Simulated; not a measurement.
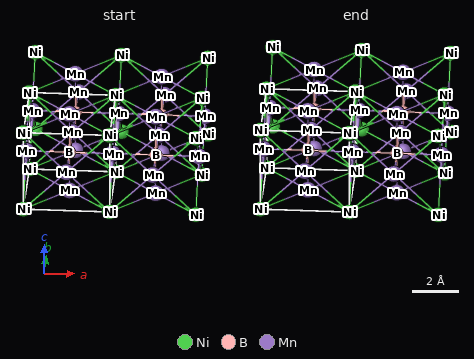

The structure of a crystal of Mn₃NiB (built on the antiperovskite type) (coarse preliminary run) before (left) and after (right) a relaxation, at one scale.

Style: ball-and-stick. Shown: the cell of the calculation, repeated 2 × 2 × 1 with one cell outlined, from a free direction.

These are results of an electronic-structure code, DFT PBE, scalar-relativistic, plane waves, PAW, not measurements.

Input file:
```yaml
crystal:
  lattice:
    - [3.7690692916, 0.0, 0.0]
    - [0.0, 3.7690692916, 0.0]
    - [0.0, 0.0, 3.7690692916]
  atoms:
    - { symbol: Ni, position: [0.0, 0.0, 0.0], spin: 0.56 }
    - { symbol: B, position: [0.5, 0.5, 0.5], spin: -0.12 }
    - { symbol: Mn, position: [0.5, 0.5, 0.0], spin: 1.75 }
    - { symbol: Mn, position: [0.5, 0.0, 0.5], spin: 1.75 }
    - { symbol: Mn, position: [0.0, 0.5, 0.5], spin: 1.75 }
basis:
  ecutwfc: 420
kpoints:
  mp_grid: { grid: [6, 6, 6] }
hamiltonian:
  xc: pbe
scf:
  occupations: { method: gaussian, width: 0.1 }
output:
  forces: true
  stress: true
  eigenvalues: true
  populations: true
magnetization:
  spin_polarized: true
relax:
  adjacent_minimum: "off"
  f_tol: 0.05
  max_steps: 80
  cell: { stress_tol: 0.5 }
```

Run as
```bash
dft run input.yaml --threads 1 --pin off --max-ram 2560MiB --backend cpu --events-out ev --progress --plain --runs-dir out
```

Summarise the run.

Answer. Over 4 accepted moves (6 points after the start) the energy falls by 0.201 eV per cell of the calculation. All forces vanish by symmetry, so only the cell relaxes. Pressure: 10.88 GPa at the start and 0.00 GPa at the end. The line search rejected the trial step at point 4 of the run. The SCF was repeated once at an unchanged geometry on a basis and grid sized afresh for the cell, which shifted the energy by 4.5 meV per cell of the calculation at most. The atoms keep their places relative to the cell (all moves are under 0.005 Å). Cell: a = b = c 3.769 → 3.889 Å (+3.2 %). Volume +9.9 %. Near-neighbour distances that change, for instance: Ni1–Mn3 2.665 → 2.750 Å, Mn3–Mn4 2.665 → 2.750 Å, B2–Mn3 1.885 → 1.945 Å. The space group stays Pm-3m (No. 221). The run may lie on a higher electronic state than the lowest, so the end point isn't shown to be the ground-state structure.

Run time: the PBE cell relaxation behind this (5 atoms in its input) took 2.5 min on one thread of Intel Xeon at 2.5 GHz (Skylake/Cascade Lake), with a peak memory of 0.46 GiB. The host was shared, and the program was a development build.
